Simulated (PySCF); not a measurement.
C₂H₆AlN: geometry relaxation

The run: geometry relaxation of C₂H₆AlN. Method and program: PBE0-D3(BJ)/def2-SVP geometry optimisation, gas phase (PySCF 2.14.0).

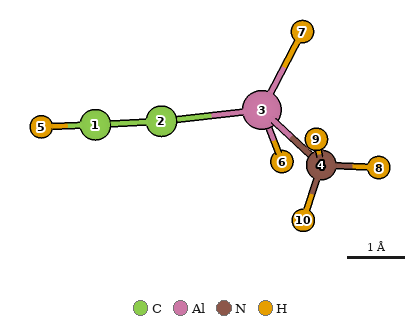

Fig. 1: The structure as given in the input (ball-and-stick view, seen at a tilt; atoms are numbered from 1 in the order of the input). Sticks mark near contacts. Bond lengths as drawn: Al–C 1.98 Å, Al–H 1.55 to 1.57 Å, Al–N 2.02 Å, C–C 1.24 Å, C–H 1.03 Å and H–N 0.99 to 1.03 Å.

Input
```
{"job": {"xc": "PBE0", "basis": "def2-SVP", "d3": "d3bj", "grid": 1, "shake": 0.01, "kind": "geom"}, "charge": 0, "multiplicity": 1}
C      2.646060    -0.515770     0.154290
C      1.517580     0.009690     0.158180
Al    -0.179780     1.024870     0.222790
N     -1.371440    -0.529610    -0.280320
H      3.574690    -0.955240     0.124750
H     -0.804440     1.376820     1.615740
H     -0.522970     1.996660    -0.939040
H     -2.368760    -0.257260    -0.318590
H     -1.135610    -0.885190    -1.170070
H     -1.304890    -1.285910     0.411220
```

The first line tells a small driver script what to run in PySCF; the rest is the geometry in Å.

Launched with:
```bash
OMP_NUM_THREADS=1 python <driver script> task.json out
```

Output
```
step   0  E = -376.50983962  max force = 0.077376
step   1  E = -376.51564545  max force = 0.005298
step   2  E = -376.51595287  max force = 0.002636
step   3  E = -376.51609106  max force = 0.001719
step   4  E = -376.51614120  max force = 0.001041
step   5  E = -376.51616994  max force = 0.000389
step   6  E = -376.51618269  max force = 0.000398
optimisation converged
```

Trajectory as extended XYZ (Å, eV, eV/Å), 7 frames, from step=0 to step=6
```
10
Properties=species:S:1:pos:R:3:forces:R:3 step=0 energy=-10245.35459
C     2.6461   -0.5158    0.1543   -3.9788   1.7807  -0.0193
C     1.5176    0.0097    0.1582    1.6945  -0.4659   0.0953
Al   -0.1798    1.0249    0.2228    0.5399  -0.5695   0.1107
N    -1.3714   -0.5296   -0.2803   -1.3356   0.4181   1.5983
H     3.5747   -0.9552    0.1247    2.0032  -0.9618  -0.0274
H    -0.8044    1.3768    1.6157   -0.0399   0.0849   0.5100
H    -0.5230    1.9967   -0.9390    0.0127   0.4253  -0.5618
H    -2.3688   -0.2573   -0.3186    0.5280  -0.0902   0.0246
H    -1.1356   -0.8852   -1.1701    0.4824  -0.7375  -1.4713
H    -1.3049   -1.2859    0.4112    0.0937   0.1157  -0.2592
10
Properties=species:S:1:pos:R:3:forces:R:3 step=1 energy=-10245.51257
C     2.5302   -0.5769    0.1002    0.2441   0.1700   0.0702
C     1.5333    0.1272    0.2019   -0.0861  -0.1320  -0.0971
Al   -0.1747    1.0812    0.2490    0.0415  -0.0635   0.0023
N    -1.3442   -0.5371   -0.2657   -0.0908   0.0112  -0.2447
H     3.4693   -1.1117    0.0372   -0.2724   0.0235  -0.0051
H    -0.7867    1.4269    1.6843    0.0272  -0.0165   0.0517
H    -0.5121    2.0749   -0.9562    0.0569   0.0071  -0.0482
H    -2.3375   -0.3029   -0.3078   -0.0068   0.0216   0.0227
H    -1.0886   -0.9182   -1.1841    0.0304   0.0621   0.2393
H    -1.2383   -1.2843    0.4203    0.0559  -0.0835   0.0087
10
Properties=species:S:1:pos:R:3:forces:R:3 step=2 energy=-10245.52094
C     2.5290   -0.5629    0.1028    0.1356   0.1232   0.0559
C     1.5264    0.1311    0.1957   -0.0847  -0.0970  -0.0936
Al   -0.1764    1.0775    0.2429   -0.0123   0.0314   0.0518
N    -1.3499   -0.5387   -0.2665   -0.0745   0.0144  -0.0135
H     3.4528   -1.1125    0.0429   -0.0562  -0.0490  -0.0118
H    -0.7632    1.4199    1.6921    0.0003  -0.0102   0.0068
H    -0.5012    2.0779   -0.9627    0.0269  -0.0160  -0.0216
H    -2.3441   -0.3061   -0.3042    0.0135  -0.0109   0.0051
H    -1.0882   -0.9163   -1.1793    0.0323   0.0144   0.0278
H    -1.2347   -1.2907    0.4153    0.0191  -0.0003  -0.0070
10
Properties=species:S:1:pos:R:3:forces:R:3 step=3 energy=-10245.52470
C     2.5338   -0.5513    0.0994   -0.0067   0.0873   0.0399
C     1.5215    0.1293    0.1856   -0.0321  -0.0789  -0.0494
Al   -0.1783    1.0762    0.2463   -0.0274   0.0610   0.0312
N    -1.3542   -0.5365   -0.2632   -0.0200   0.0033   0.0884
H     3.4432   -1.1194    0.0394    0.0578  -0.0548  -0.0127
H    -0.7636    1.4175    1.6976    0.0115  -0.0058  -0.0106
H    -0.4902    2.0726   -0.9670    0.0051  -0.0091  -0.0008
H    -2.3490   -0.3091   -0.3035    0.0035  -0.0205  -0.0098
H    -1.0797   -0.9097   -1.1717    0.0162  -0.0074  -0.0738
H    -1.2328   -1.2904    0.4161   -0.0078   0.0247  -0.0027
10
Properties=species:S:1:pos:R:3:forces:R:3 step=4 energy=-10245.52606
C     2.5393   -0.5455    0.0987   -0.0132   0.0232   0.0214
C     1.5184    0.1230    0.1775   -0.0260  -0.0471  -0.0298
Al   -0.1799    1.0753    0.2462    0.0044   0.0433   0.0175
N    -1.3604   -0.5349   -0.2609    0.0143   0.0010   0.0535
H     3.4460   -1.1197    0.0404    0.0408  -0.0127  -0.0059
H    -0.7533    1.4160    1.7016    0.0028   0.0015  -0.0083
H    -0.4867    2.0706   -0.9692   -0.0061  -0.0047   0.0060
H    -2.3559   -0.3122   -0.3014   -0.0060  -0.0138  -0.0118
H    -1.0817   -0.9040   -1.1706   -0.0024  -0.0039  -0.0448
H    -1.2350   -1.2892    0.4168   -0.0087   0.0131   0.0021
10
Properties=species:S:1:pos:R:3:forces:R:3 step=5 energy=-10245.52684
C     2.5436   -0.5446    0.0965   -0.0050  -0.0147   0.0066
C     1.5144    0.1120    0.1687   -0.0133  -0.0183  -0.0098
Al   -0.1795    1.0745    0.2469    0.0200   0.0114  -0.0010
N    -1.3658   -0.5327   -0.2580    0.0152   0.0003   0.0041
H     3.4538   -1.1155    0.0402    0.0082   0.0171  -0.0008
H    -0.7434    1.4168    1.7046    0.0005   0.0056  -0.0010
H    -0.4853    2.0683   -0.9694   -0.0086   0.0037   0.0060
H    -2.3621   -0.3136   -0.2992   -0.0048  -0.0036  -0.0046
H    -1.0864   -0.8986   -1.1699   -0.0083  -0.0005  -0.0003
H    -1.2388   -1.2874    0.4185   -0.0039  -0.0009   0.0009
10
Properties=species:S:1:pos:R:3:forces:R:3 step=6 energy=-10245.52719
C     2.5467   -0.5466    0.0941    0.0020  -0.0183  -0.0008
C     1.5116    0.1014    0.1615   -0.0039  -0.0019  -0.0018
Al   -0.1776    1.0729    0.2462    0.0205  -0.0092  -0.0064
N    -1.3709   -0.5310   -0.2557    0.0050   0.0023  -0.0188
H     3.4631   -1.1085    0.0402   -0.0092   0.0195   0.0008
H    -0.7319    1.4180    1.7065   -0.0020   0.0054   0.0020
H    -0.4853    2.0678   -0.9684   -0.0063   0.0053   0.0036
H    -2.3674   -0.3125   -0.2958   -0.0015   0.0035   0.0021
H    -1.0942   -0.8958   -1.1693   -0.0052   0.0000   0.0184
H    -1.2435   -1.2866    0.4196    0.0006  -0.0067   0.0007
```

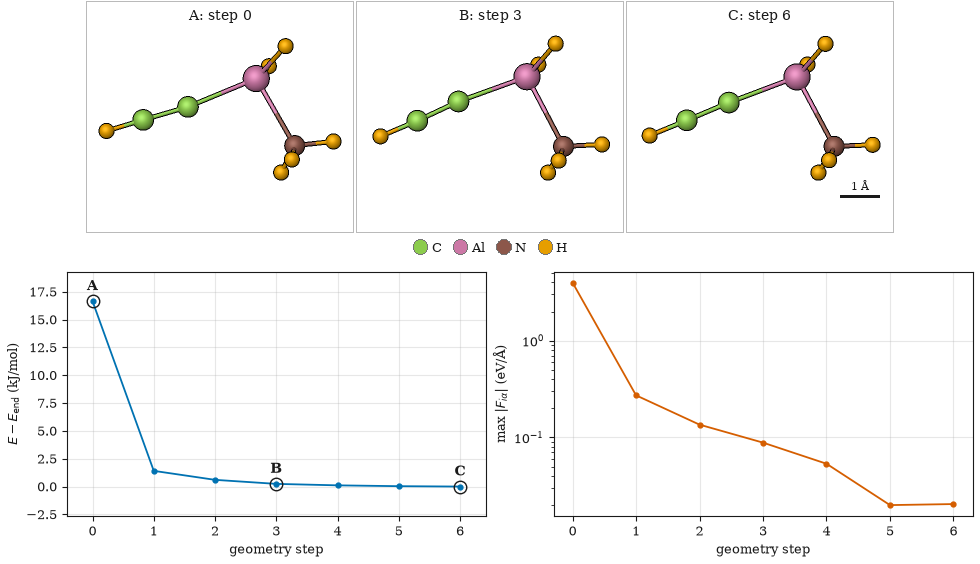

Fig. 2: Frames of the relaxation (ball-and-stick view, seen at a tilt) above the curves, on which the letters mark them (steps are counted from 0).

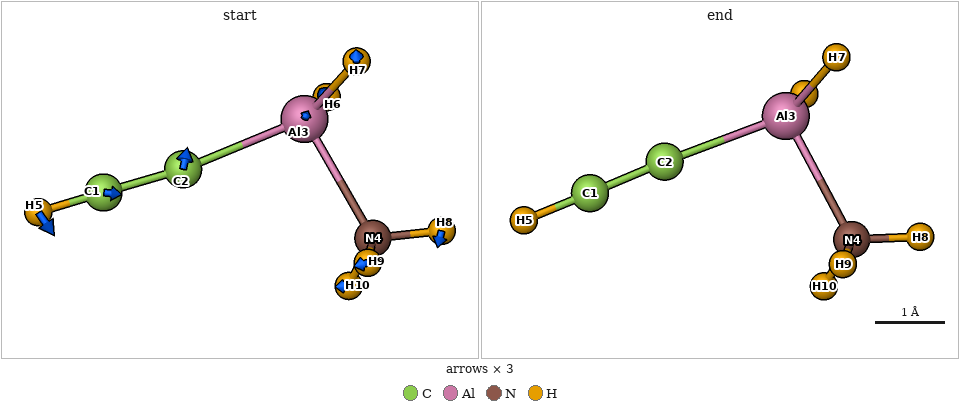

Fig. 3: Before (left) and after (right) the relaxation, at one scale (ball-and-stick view, seen at a tilt). The blue arrows give the displacements, magnified 3 times. Over 6 geometry steps the energy falls by 16.7 kJ/mol. Largest force component: 4 eV/Å at the start, 0.021 eV/Å at the end. The largest move after the best rigid fit is that of H5, 0.15 Å. By element the largest moves are H 0.15 Å, C 0.12 Å, Al 0.05 Å, N 0.03 Å. Distances before and after: C1–H5 1.028 → 1.076 Å, Al3–H7 1.553 → 1.600 Å, Al3–N4 2.022 → 2.061 Å, N4–H9 0.987 → 1.022 Å. Among the angles that change: C1–C2–Al3 173.8° → 177.8°, H6–Al3–H7 115.9° → 119.5°, C2–Al3–H7 119.1° → 116.3°. (Atoms are counted from 1 in the order of the input.)

Key numbers

```csv
quantity,value
outcome,converged
total energy,−376.516183 hartree
dipole moment,5.64 D
point group,Cs
hardware,"1 CPU thread, shared host"
wall time,28 s
peak memory,0.38 GiB
```

Hardware: one thread of AMD EPYC 7R43. The machine was shared with other jobs.
